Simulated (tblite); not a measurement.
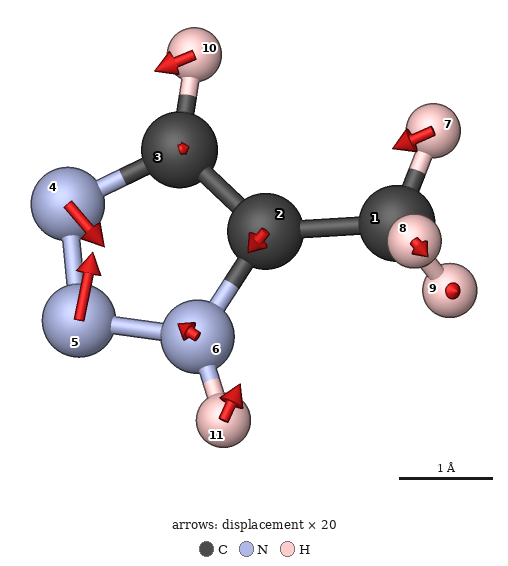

This is a relaxation of C₃H₅N₃. The starting structure is drawn; red arrows show the displacements, 20 times their true length. The two geometries are superimposed by the best rigid fit.

A ball-and-stick model, seen at a tilt.

Level of theory: GFN2-xTB geometry optimisation, gas phase (tblite). 

> Which element moves most?

Nitrogen: up to 0.038 Å, against 0.025 Å for hydrogen.

> Describe the change and its energy.

N5 moves most after the best rigid fit: 0.038 Å. Largest moves by element: N 0.038 Å, H 0.025 Å, C 0.017 Å. Among the contacts that change: N4–N5 1.335 → 1.274 Å, C1–C2 1.458 → 1.481 Å, C1–H7 1.103 → 1.086 Å, C2–N6 1.373 → 1.357 Å. Bond angles that change, for instance: N5–N6–H11 118.5° → 121.2°, C2–C3–H10 127.5° → 129.7°, C2–C3–N4 110.5° → 108.5°. Over 11 geometry steps the energy falls by 0.124 eV. Cost: 0.05 s on 1 thread of Arm Neoverse V1, with other jobs on the host.
